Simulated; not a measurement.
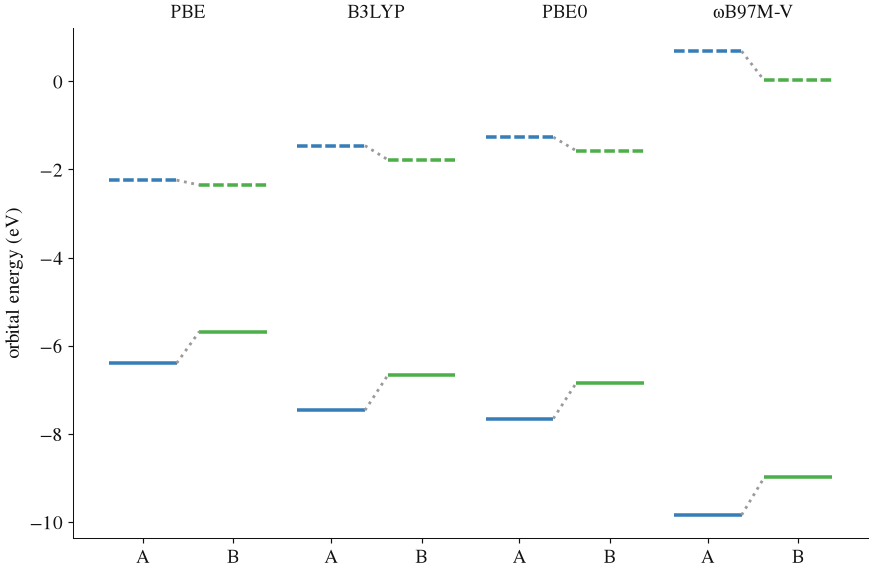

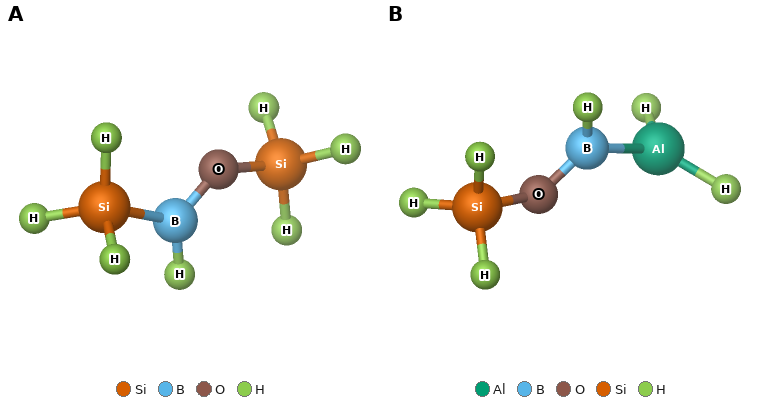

One change: A, BSi₂H₇O (SMILES [SiH3]BO[SiH3]), becomes B, AlBSiH₆O (SMILES [AlH2][BH]O[SiH3]). SiH₃ on B is replaced by AlH₂. HOMO (solid) and LUMO (dashed) computed in def2-TZVPP at PBE0-D4/def2-TZVP geometries, both minima by their frequencies, gas phase. Empty levels above zero depend strongly on the basis.

What does the change do to HOMO and LUMO?

Answer. PBE: the HOMO rises by 0.72 eV, the LUMO falls by 0.11 eV, and the separation goes from 4.15 to 3.33 eV. B3LYP: the HOMO rises by 0.79 eV, the LUMO falls by 0.32 eV, and the separation goes from 6.00 to 4.90 eV. PBE0: the HOMO rises by 0.80 eV, the LUMO falls by 0.31 eV, and the separation goes from 6.39 to 5.28 eV. ωB97M-V: the HOMO rises by 0.85 eV, the LUMO falls by 0.66 eV, and the separation goes from 10.52 to 9.01 eV.

Do the functionals agree on the effect?

Answer. They agree on the direction for both levels; the HOMO shift lies between 0.72 and 0.85 eV and the LUMO shift between −0.66 and −0.11 eV, while the separations themselves differ by up to 6.4 eV between functionals.

Caveats: one conformer of each flexible molecule.
